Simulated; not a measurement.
# AgF: crystal structure

AgF in the cubic space group Pm3̄m, a = 2.902 Å. This is the relaxed structure, by LDA.

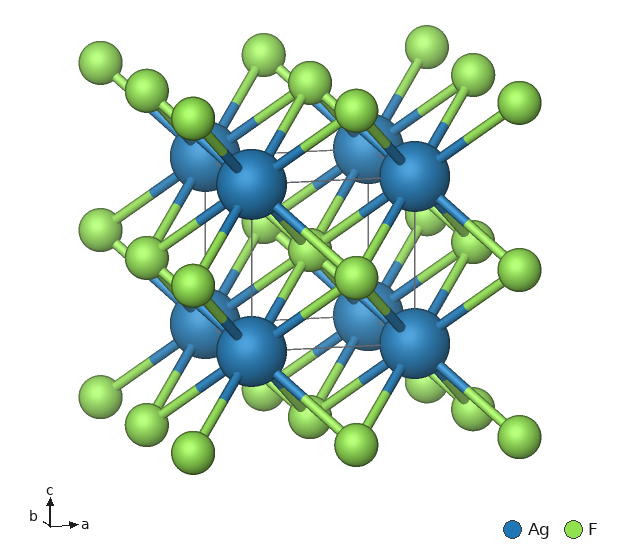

Atoms beyond the cell are drawn where they complete the neighbours of those inside.

## Questions

1. By how many F atoms is Ag surrounded, and in which shape?
2. And seen from F: to which atoms is it bound?
3. Which formula do these two numbers give?

## Answers

1. Eight F, at the corners of a regular cube, 2.51 Å away.
2. To eight Ag.
3. Each Ag has 8 bonds to F and each F has 8 to Ag, so there is 8/8 = 1 F for each Ag: AgF.

This arrangement was built for the calculation; it isn't taken from a measured crystal.

Measured cost: 14 s on 4 threads of Arm Neoverse N1, overloaded host (cell relaxation, LDA, AgF, 2 atoms, k-mesh 12×12×12, cutoff 420 eV).
